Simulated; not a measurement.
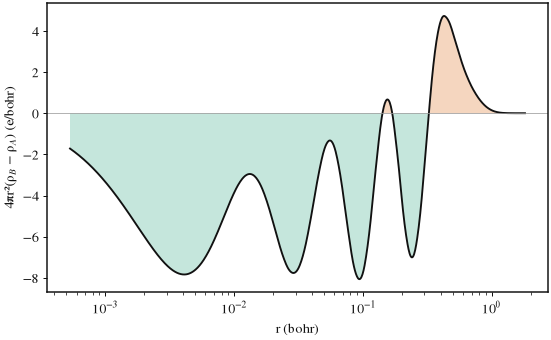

Two nuclei with the same 62 electrons, [Kr] 4d10 4f14 5s2, were computed: Cm³⁴⁺; Pu³²⁺. Computed with the in-house radial solver: Dirac Kohn-Sham, PBE, spin-unpolarised, spherical densities, point nucleus.

The plot shows the radial density of run B less that of run A; on the logarithmic r axis, areas aren't charges.

> Assign A and B and describe the change of the density.

A is Cm³⁴⁺; B is Pu³²⁺. B holds 1.3 electrons more than A where the difference is positive (most at r = 0.43 bohr) and 1.3 electrons fewer where it is negative (most at r = 0.094 bohr), with no net change. The larger nuclear charge draws every shell in.

Run times: two timed runs behind this took 0.17 s of wall time each, on one thread (processor not recorded).
